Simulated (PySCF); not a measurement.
**C5H11ClSi: density, localisation and related maps**

The calculation's input:

```
{"job": {"kind": "nmr", "xc": "PBE0", "basis": "pcSseg-1"}, "charge": 0, "multiplicity": 1}
C      3.070790     0.559154     0.198625
C      1.989656     0.402567    -0.544799
Cl     1.728750     1.467584    -1.894533
Si     0.619275    -0.891518    -0.347752
C     -1.040498     0.026509    -0.129169
C     -2.202563    -0.956638    -0.011694
C     -1.016531     0.963064     1.078449
H      3.244687    -0.098807     1.031871
H      3.808952     1.323584     0.015682
H      0.592153    -1.706980    -1.565025
H      0.942485    -1.705771     0.828523
H     -1.215446     0.639415    -1.020319
H     -3.147681    -0.422616     0.078787
H     -2.257691    -1.602292    -0.885142
H     -2.084683    -1.586318     0.867474
H     -1.966244     1.489271     1.170687
H     -0.224712     1.702811     0.980199
H     -0.849461     0.403299     1.996801
```

Run with:

```sh
OMP_NUM_THREADS=1 python probes_run.py task.json out
```

Geometry: GFN2-xTB.

Level of theory: PySCF 2.14.0, PBE0/pcSseg-1, SCF density, gas phase, non-relativistic.

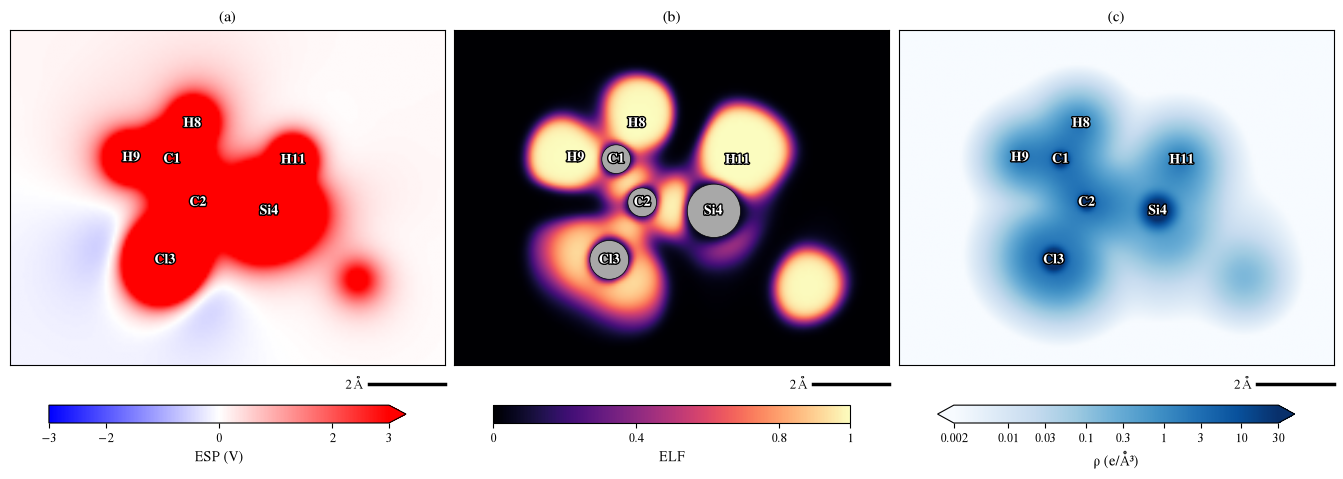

Figure 1. (a) electrostatic potential; (b) ELF; (c) total electron density on the plane of atoms C1, C2 and Cl3. Grey discs cover the atomic cores in the ELF map.

**What do the fields say about this system?**

- The section cuts through C, Cl, Si and H sites.
- C–C (1.32 Å): ρ at the midpoint is about 2.3 e/Å³; the ELF peaks at about 0.90 between the atoms: a short, multiple covalent bond.
- C–Cl (1.74 Å): ρ is about 1.4 e/Å³ halfway; the ELF peaks at about 0.90 between the atoms: a covalent bond.
- C–Si (1.90 Å): ρ is about 0.92 e/Å³ halfway; the ELF peaks at about 1 between the atoms; localised, covalent bonding.
- C–H (1.08 Å): the density is about 2 e/Å³ at the midpoint; the ELF climbs to about 1 towards the hydrogen, as it does in any bond to H (a covalent bond by its length).
- Si–H (1.47 Å): the density is about 0.8 e/Å³ at the midpoint; the ELF climbs to about 1 towards the hydrogen.
- The ELF also peaks beside Cl3, away from the bonds: lone-pair regions.
- In this plane, outside the dense part of the molecule, the potential is most negative (−0.5 V) near Cl3.

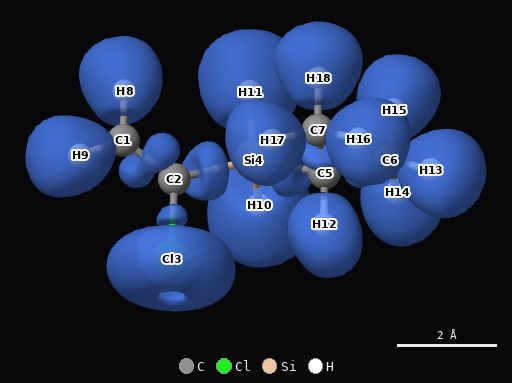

Figure 2. Isosurface of the electron localisation function at 0.8 (blue), seen from one side. Only the valence region is drawn (cores and ρ < 0.01 e/Å³ removed).

**Describe the localisation domains.**

The surface consists of three regions between bonded C–C atoms (shared pairs), one region between bonded C–Cl atoms (shared pairs), two regions between bonded C–Si atoms (shared pairs), eleven regions around hydrogen nuclei and one ring or bowl of non-bonding electrons around Cl.

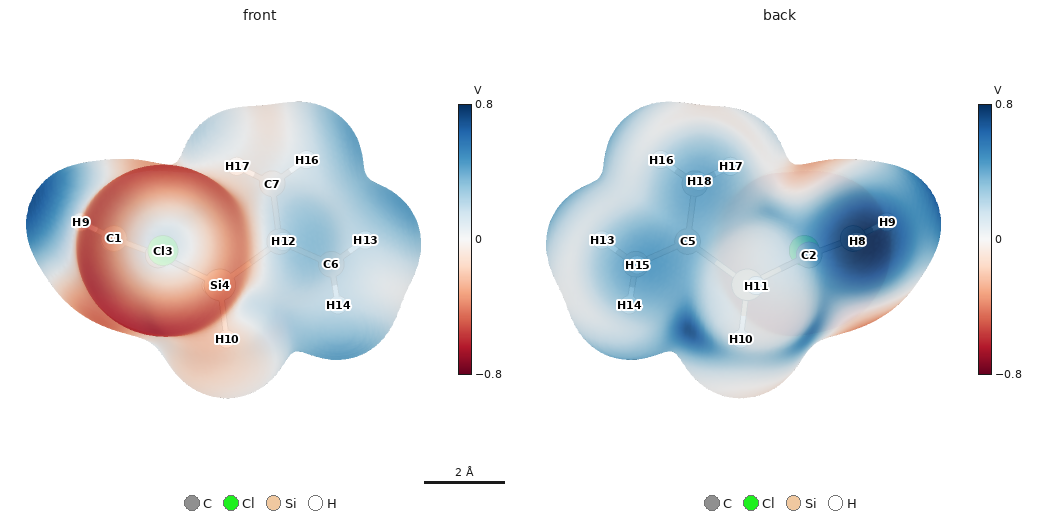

Figure 3. The molecular electrostatic potential painted on the density surface at 0.001 e/bohr³, seen from the front and from behind; red is negative and blue positive.

**Describe the electrostatic potential map.**

The most negative region (about −0.6 V) lies over Cl3, the most positive (about +0.8 V) over H8.

**What dipole moment does the calculation give?**

Its dipole moment is 1.42 D.

Cost: the PBE0/pcSseg-1 NMR shielding run behind this (18 atoms in its input) needed 34 s (wall time) on one thread of Arm Neoverse V2, with a peak memory of 0.84 GiB. The host was shared with other jobs.
